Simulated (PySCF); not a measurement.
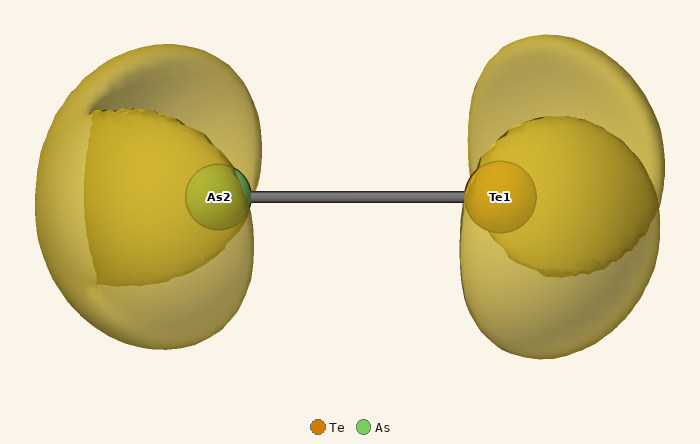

The picture shows: TeAs (doublet). Isosurface of the electron localisation function at 0.8 (yellow), seen from one side. Only the valence region is drawn (cores and ρ < 0.01 e/Å³ removed).

Core potentials replace the inner electrons of Te.

The calculation used PBE0/def2-SVP, non-relativistic Hamiltonian with scalar-relativistic core potentials where named, at a bond length of 2.359 Å (PySCF).

```xyz
2

Te    0.0000    0.0000   -0.8629
As    0.0000    0.0000    1.4961
```

Q: What do the ELF domains correspond to?

A: The surface consists of one ring or bowl of non-bonding electrons around As and two lobes on Te, pointing away from the bonds (non-bonding electrons).

Values along some short contacts:
Te–As (2.36 Å): the ELF peaks at about 0.65 between the atoms.
